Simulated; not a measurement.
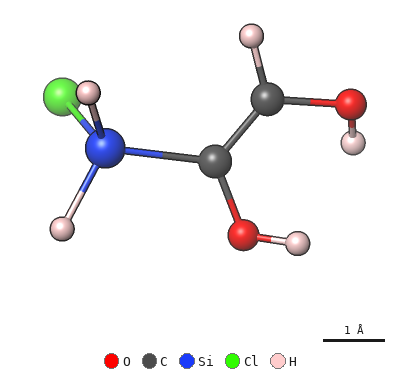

Starting structure of C$_{2}$H$_{5}$ClO$_{2}$Si (coarse preliminary run). The picture is a ball-and-stick view, seen face on.

The start comes from a force field.

All numbers below come from RKS PBE-D4/def2-SVP.

Input
```yaml
crystal:
  periodic: [false, false, false]
  atoms:
    - {symbol: O, position_ang: [0.520200, -2.154400, -1.038200]}
    - {symbol: C, position_ang: [0.624800, -0.795000, -0.706400]}
    - {symbol: C, position_ang: [-0.174800, -0.165100, 0.181000]}
    - {symbol: O, position_ang: [-1.000500, -0.878200, 0.928500]}
    - {symbol: Si, position_ang: [0.016700, 1.648600, 0.532900]}
    - {symbol: Cl, position_ang: [-0.965800, 2.549200, -1.020900]}
    - {symbol: H, position_ang: [-0.453500, -2.311700, -0.992100]}
    - {symbol: H, position_ang: [1.468300, -0.319800, -1.284800]}
    - {symbol: H, position_ang: [-0.740900, -1.786900, 1.049100]}
    - {symbol: H, position_ang: [1.435700, 2.098600, 0.535600]}
    - {symbol: H, position_ang: [-0.665000, 2.057700, 1.836000]}
basis:
  gaussian: {orbitals: def2-SVP}
hamiltonian: {xc: pbe, dispersion: d4}
relax: {f_tol: 0.03, max_steps: 200}
```

Launched with:
```bash
dft run in.yaml --threads 4 --pin off --events-out ev --progress --plain --max-ram 10444MiB
```

What does the optimiser find from here?

Answer. The atom that moves furthest after the best rigid fit is H9 (1.23 Å). By element the largest moves are H 1.23 Å, Cl 0.71 Å, O 0.61 Å, C 0.22 Å, Si 0.12 Å. Some distances before and after: C3–O4 1.323 → 1.399 Å, O1–C2 1.403 → 1.347 Å, Si5–Cl6 2.047 → 2.094 Å, C2–H8 1.128 → 1.100 Å. Bond angles that change, for instance: C3–Si5–Cl6 103.7° → 113.1°, C3–O4–H9 114.6° → 109.2°, C3–Si5–H10 113.2° → 108.4°. Among other motions, groups turn about C3–O4 by about 115°, O1–C2 by about 35°, C3–Si5 by about 30°. After 20 accepted moves (25 points after the start) the energy has fallen by 0.569 eV. Largest force component: 2.9 eV/Å at the start, 0.026 eV/Å at the end. The line search rejected the trial steps at points 6, 9, 17, 18, 21 of the run, counted from 0. The forces were under the threshold at step 22 (counted from 0), but the run went on from there.

The structure at the end:

```xyz
11

O     0.7330   -2.1687   -1.1150
C     0.8204   -0.8711   -0.7644
C    -0.1049   -0.2585    0.0311
O    -1.1928   -1.0650    0.3824
Si    0.0045    1.5377    0.4822
Cl   -1.4170    2.7200   -0.5018
H    -0.0842   -2.5004   -0.6766
H     1.6917   -0.3480   -1.1860
H    -1.4860   -0.8326    1.2819
H     1.3788    2.0287    0.1359
H    -0.2784    1.7008    1.9510
```

After the run, drawn alike:

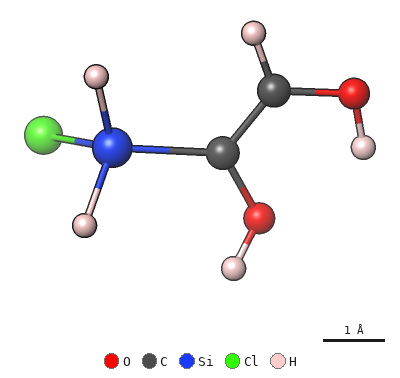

Cost: the run behind this (11 atoms in its input) took 38 s on 4 threads of Arm Neoverse V1. The host was shared with other jobs. The program was a development build.
